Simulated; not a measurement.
```sh
dft run in.yaml --threads 2 --pin off --events-out ev --progress --plain --max-ram 4352MiB
```

```yaml
crystal:
  periodic: [false, false, false]
  atoms:
    - {symbol: S, position_ang: [0.021752, 1.277160, -1.038325]}
    - {symbol: Si, position_ang: [-1.638758, 0.122004, -0.712089]}
    - {symbol: S, position_ang: [1.609101, 0.272079, 1.968887]}
    - {symbol: H, position_ang: [1.089870, 0.747089, 0.755097]}
    - {symbol: H, position_ang: [-1.274906, -0.541371, 0.658456]}
    - {symbol: H, position_ang: [0.507694, -0.473926, 2.153450]}
basis:
  gaussian: {orbitals: "def2-TZVPPD.json"}
total_charge: -1
hamiltonian: {xc: {name: wB97M-V}}
```

What structure does this define?

Formula H₃S₂Si⁻. Judged by distances it falls into 2 fragments: HSSi, H2S. This geometry has Cs symmetry. All atoms lie on one plane. Coordination: 1 Si bent; 1 S bent.

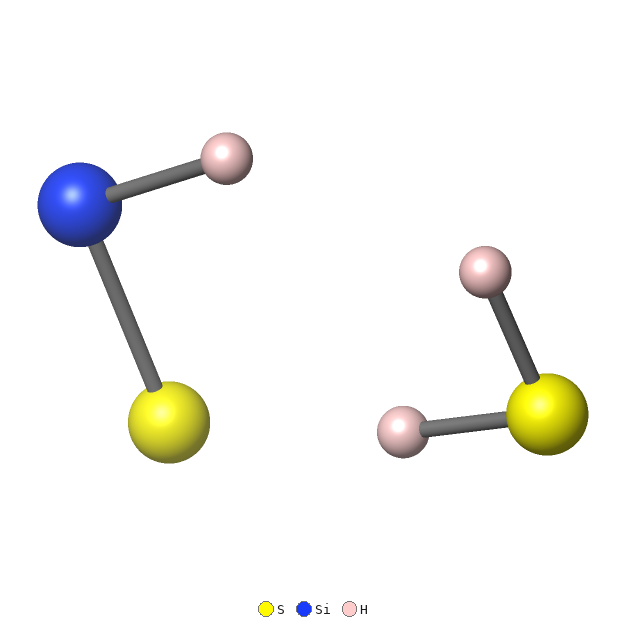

Run time: the wB97M-V/def2-TZVPPD run behind this (6 atoms in its input) took 29 s on 2 threads of AMD EPYC 7571. The host was shared, so the time is rough. The program was a development build.
